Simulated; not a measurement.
# Calculations on AlNH5OCl

Part 1: Relaxation

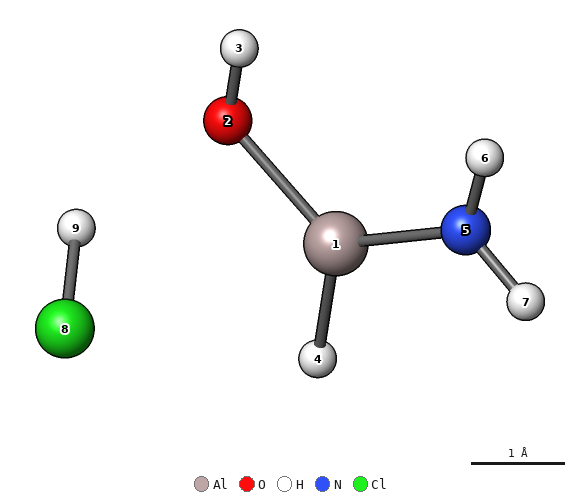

AlNH₅OCl, before the relaxation. Style: ball-and-stick. Shown face on.

The run was meant to prepare an end point of a later path (reaction) calculation, from a guessed geometry; whether the relaxed structure still is that end point isn't judged here.

Method: RKS PBE-D4/6-31G*.

The input:
```yaml
crystal:
  periodic: [false, false, false]
  atoms:
    - { symbol: Al, position_ang: [-0.14034, -0.083106, -0.041627] }
    - { symbol: O, position_ang: [-0.110469, -0.298147, 1.713403] }
    - { symbol: H, position_ang: [-0.96193, -0.451729, 2.160925] }
    - { symbol: H, position_ang: [1.254778, 0.132602, -0.757808] }
    - { symbol: "N", position_ang: [-1.667728, -0.247584, -0.947976] }
    - { symbol: H, position_ang: [-2.594632, -0.412957, -0.55731] }
    - { symbol: H, position_ang: [-1.735131, -0.054533, -1.946799] }
    - { symbol: Cl, position_ang: [0.288446, 2.981846, 1.433138] }
    - { symbol: H, position_ang: [0.375507, 1.813508, 2.090653] }
basis:
  gaussian: { orbitals: "6-31G*" }
hamiltonian:
  xc: pbe
  dispersion: d4
relax:
  f_tol: 0.03
  max_steps: 50
```

Launched with:
```bash
dft run input.yaml --threads 1 --pin off --max-ram 2048MiB --backend cpu --events-out ev --progress --plain --runs-dir out
```

Q: Where does the relaxation end?

A: The atom that moves furthest after the best rigid fit is H9 (1.49 Å). By element the largest moves are H 1.49 Å, Cl 1.02 Å, Al 0.86 Å, N 0.63 Å, O 0.15 Å. Among the contacts that change: Cl8–H9 1.343 → 3.039 Å, Al1–Cl8 3.428 → 2.157 Å, O2–H9 2.199 → 0.982 Å, Al1–O2 1.768 → 2.001 Å. New bonds form, among them: Al1–Cl8 (3.43 → 2.16 Å), O2–H9 (2.20 → 0.98 Å). Bonds break, among them: Cl8–H9 (1.34 → 3.04 Å). Among the angles between lasting bonds that change: O2–Al1–N5 120.5° → 82.5°, Al1–O2–H3 117.4° → 81.4°, Al1–N5–H6 126.8° → 118.3°. Over 25 geometry steps the energy falls by 1.293 eV. The largest force component goes from 0.73 to 0.015 eV/Å. The run took 74 s on 1 thread of Arm Neoverse V2 (shared host), peak memory 0.14 GiB.

Final geometry:

```xyz
9

Al    0.1181    0.7371   -0.0802
O    -0.0528   -0.1627    1.6992
H    -0.9821   -0.4099    1.3098
H     1.4265    0.2194   -0.8203
N    -1.5524   -0.0496   -0.3627
H    -2.3648    0.5636   -0.4704
H    -1.6439   -0.8116   -1.0406
Cl   -0.0420    2.8130    0.4848
H    -0.1981    0.4807    2.4270
```

The end point in the same view:

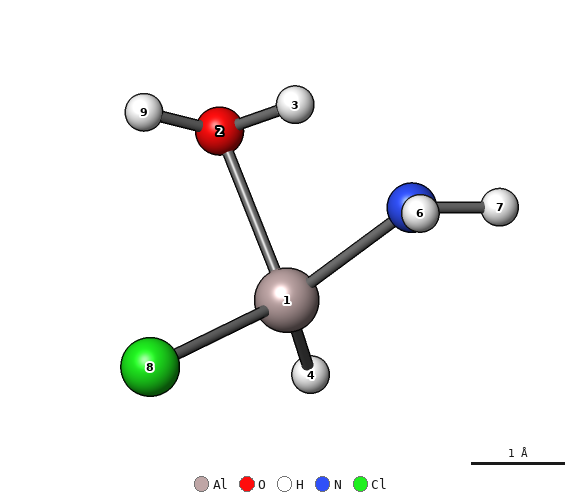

Part 2: Relaxation

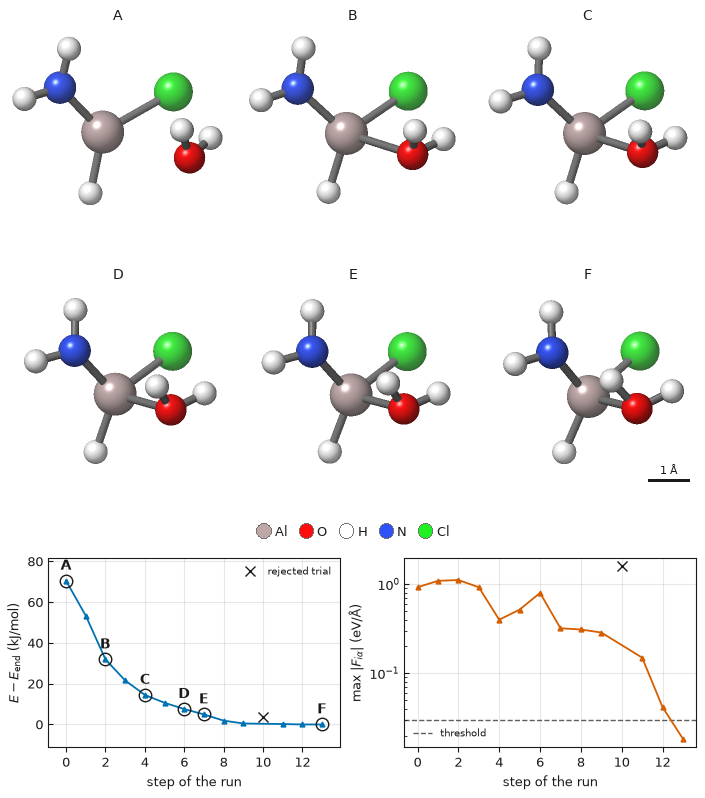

Frames of a relaxation of AlNH$_{5}$OCl, marked on the history of the run. The picture is a ball-and-stick view, seen from a free direction.

The run was meant to prepare an end point of a later path (reaction) calculation, from a guessed geometry; whether the relaxed structure still is that end point isn't judged here.

All numbers below come from an electronic-structure code, RKS PBE-D4/6-31G*.

Input file:
```yaml
crystal:
  periodic: [false, false, false]
  atoms:
    - { symbol: Al, position_ang: [0.032947, 0.474691, -0.491382] }
    - { symbol: O, position_ang: [-0.035989, 0.007423, 2.431083] }
    - { symbol: H, position_ang: [-1.006271, -0.072275, 2.539062] }
    - { symbol: H, position_ang: [1.323012, -0.423424, -0.700396] }
    - { symbol: "N", position_ang: [-1.611813, 0.066571, -1.037545] }
    - { symbol: H, position_ang: [-1.851892, -0.807447, -1.502366] }
    - { symbol: H, position_ang: [-2.442081, 0.630729, -0.860287] }
    - { symbol: Cl, position_ang: [0.197471, 2.511248, 0.347609] }
    - { symbol: H, position_ang: [0.103117, 0.992384, 2.420822] }
basis:
  gaussian: { orbitals: "6-31G*" }
hamiltonian:
  xc: pbe
  dispersion: d4
relax:
  f_tol: 0.03
  max_steps: 50
```

Launched with:
```bash
dft run input.yaml --threads 1 --pin off --max-ram 2048MiB --backend cpu --events-out ev --progress --plain --runs-dir out
```

Q: What happens along the run?

A: The atom that moves furthest after the best rigid fit is H3 (1.14 Å). By element the largest moves are H 1.14 Å, N 0.71 Å, O 0.65 Å, Al 0.43 Å, Cl 0.34 Å. Some distances before and after: Al1–H3 3.250 → 2.110 Å, Al1–O2 2.960 → 2.001 Å, Al1–N5 1.780 → 1.869 Å, O2–H3 0.980 → 1.038 Å. New bonds form, among them: Al1–O2 (2.96 → 2.00 Å). Among the angles between lasting bonds that change: Al1–N5–H7 124.9° → 118.3°, H3–O2–H9 102.7° → 107.6°, Al1–N5–H6 123.7° → 119.4°. The energy falls by 70.5 kJ/mol in 12 accepted moves (13 points after the start). The largest force component goes from 0.93 to 0.018 eV/Å. The line search rejected the trial step at point 10 of the run, counted from 0. The run took 37 s on 1 thread of Arm Neoverse V2, with other jobs on the host, peak memory 0.14 GiB. From step 0 to 2: O2 moves most (0.37 Å), energy −38.6 kJ/mol. From step 2 to 4: H3 moves most (0.25 Å), energy −17.4 kJ/mol. From step 4 to 6: H3 moves most (0.36 Å), energy −6.93 kJ/mol. From step 6 to 7: H3 moves most (0.15 Å), energy −2.64 kJ/mol. From step 7 to 13: H3 moves most (0.37 Å), energy −4.93 kJ/mol.

| step | E − E(0), kJ/mol | largest force component, eV/Å | note |
| --- | --- | --- | --- |
| 0 | 0.00 | 0.9260 |  |
| 1 | -17.17 | 1.0926 |  |
| 2 | -38.62 | 1.1164 |  |
| 3 | -48.92 | 0.9257 |  |
| 4 | -56.01 | 0.3995 |  |
| 5 | -59.88 | 0.5194 |  |
| 6 | -62.95 | 0.7998 |  |
| 7 | -65.58 | 0.3202 |  |
| 8 | -68.63 | 0.3104 |  |
| 9 | -70.02 | 0.2869 |  |
| 10 | -66.80 | 1.5867 | rejected |
| 11 | -70.30 | 0.1500 |  |
| 12 | -70.50 | 0.0416 |  |
| 13 | -70.51 | 0.0184 |  |

Limits of the set-up: the start holds two separate molecules, 2.6 Å apart at their closest, whose relative position is a soft coordinate.

Part 3: Path

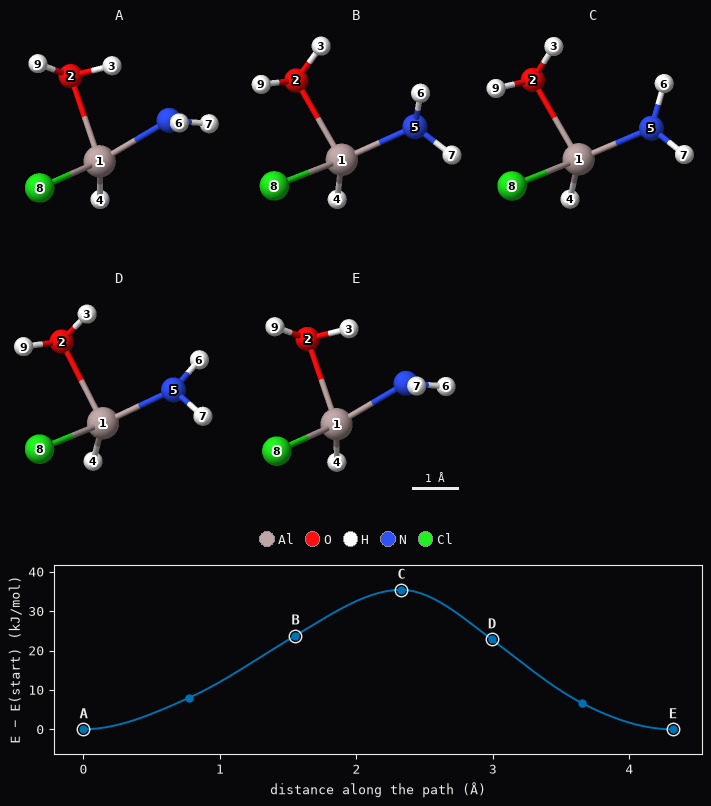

A nudged-elastic-band calculation for AlNH₅OCl. Images are numbered from 0 (start) to 6 (end). Frames A to E are images 0, 2, 3, 4, 6. The picture is a ball-and-stick view, seen face on.

Computed with RKS PBE-D4/6-31G* in the program. Run with 5 movable images; climbing image; force threshold 0.05 eV/Å; iteration limit 60; starting path through a guess of the saddle point.

### What happens along the path, and what is the barrier?

No bond forms or breaks between the ends. Bond angles that change up to the highest image, for instance: Al1–O2–H3 81.4° → 109.5°, O2–Al1–N5 82.5° → 99.2°. The two ends have the same energy, and the highest point, image 3, lies 35.4 kJ/mol above the start. The band converged in 12 iterations. The largest component of the band force went from 44 to 0.038 eV/Å. The climbing image converged on the top of the path. Its vibrational analysis gives one imaginary mode (352i cm⁻¹), as a transition state must have.

The run took 2.6 min on 1 thread of Arm Neoverse V2, with other jobs on the host, peak memory 0.12 GiB.
